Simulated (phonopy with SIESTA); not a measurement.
# Vibrational modes of PbO₂

A single layer of PbO₂ with a hexagonal cell, 2.1 Å from its lowest to its highest nuclei. Drawn is one of the zone-centre modes. The arrows give direction and relative size of each atom's displacement. Modes computed with LDA in SIESTA and phonopy from the forces in 1 × 1 × 1 supercells with displaced atoms (9 × 9 × 1 k-points for the unit cell).

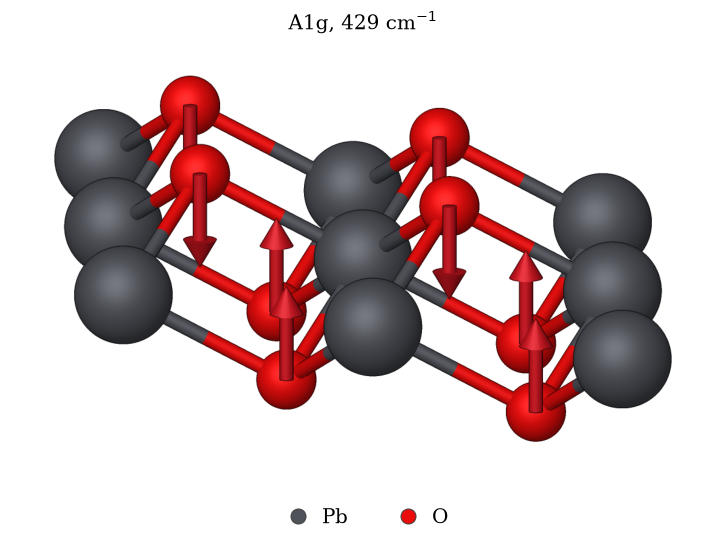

The A1g mode at 429 cm⁻¹: only O atoms move.

Run time: 3.1 min on 2 threads of Arm Neoverse N1, shared host (SIESTA, forces on displaced supercells, LDA, PbO2, 3 atoms, k-mesh 9×9×1, basis TZP, supercell 1×1×1).
